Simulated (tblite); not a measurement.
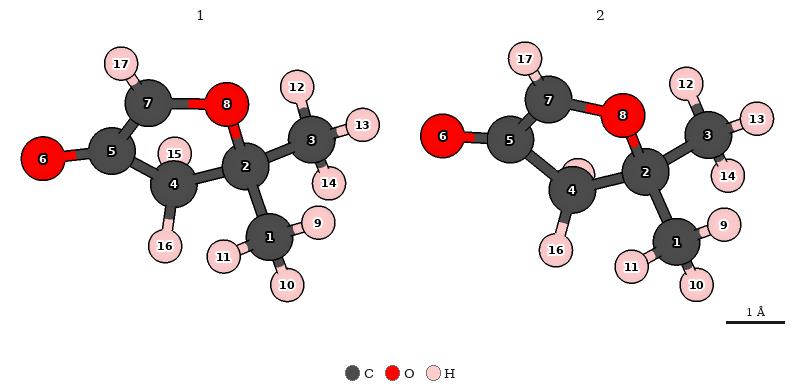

Two geometries of C6H9O2 (multiplicity 2), drawn at one scale. One is the start of a relaxation, the other its converged end. Style: ball-and-stick. Shown from a free direction.

These are results of GFN2-xTB geometry optimisation, gas phase in tblite, not measurements. 

**Which of the two is the end point?**

Structure 2 is the relaxed one. The energy falls by 0.230 eV in 68 geometry steps. O6 moves most after the best rigid fit: 0.49 Å. Largest moves by element: O 0.49 Å, H 0.38 Å, C 0.22 Å. Some distances before and after: C4–C5 1.473 → 1.532 Å, C5–C7 1.463 → 1.415 Å, C7–O8 1.361 → 1.327 Å, C2–C4 1.549 → 1.533 Å. Bond angles that change, for instance: C2–O8–C7 105.6° → 110.2°, O6–C5–C7 124.6° → 128.7°, H12–C3–H13 105.3° → 108.6°.

The GFN2-xTB geometry optimisation behind this (17 atoms in its input) took 0.31 s of wall time on one thread of Arm Neoverse V2, with a peak memory of 0.17 GiB. The host was shared with other jobs, which can slow a run.
